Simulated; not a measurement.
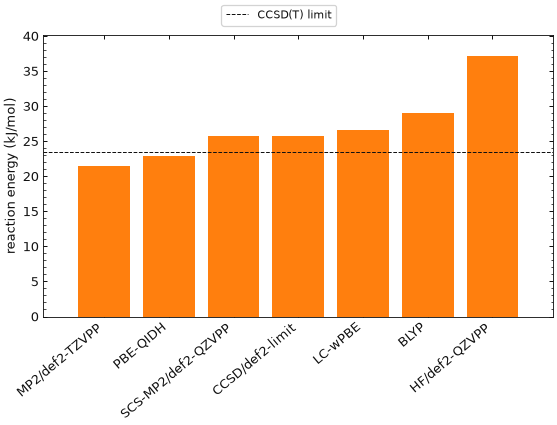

Electronic reaction energy of GeCl₂ ([Cl][Ge][Cl]) [singlet] + H₂S (S) → GeHSCl ([SH][Ge][Cl]) [singlet] + HCl (Cl) (SMILES in brackets) at several levels (functionals in def2-TZVPP unless a basis is named), isolated molecules at PBE0-D4 triple-zeta geometries, minima by their frequencies, no zero-point or thermal terms. The line is frozen-core CCSD(T) at the basis limit (MP2 extrapolated from triple and quadruple zeta, plus CCSD(T) less MP2 in a smaller set). PBE-QIDH holds a correlation term that converges slowly with the basis, so part of the distance to the limit is basis error. No dispersion term is added to PBE-QIDH. The distance of MP2/def2-TZVPP and SCS-MP2/def2-QZVPP to the limit includes basis error.

What range do the values span, the line included?

From 21.4 kJ/mol (MP2/def2-TZVPP) to 37.1 kJ/mol (HF/def2-QZVPP).

What do zero-point energy and temperature add?

Zero-point change 0.0 kJ/mol; at 298.15 K and 1 bar the CCSD(T) limit plus thermal terms gives an enthalpy of reaction of 23.5 and a free energy of 25.5 kJ/mol (harmonic PBE0-D4 modes, ideal gas).

Caveats: no scalar relativity up to krypton; outer-core shells are correlated without core-valence functions, which makes the correlated values less sure.
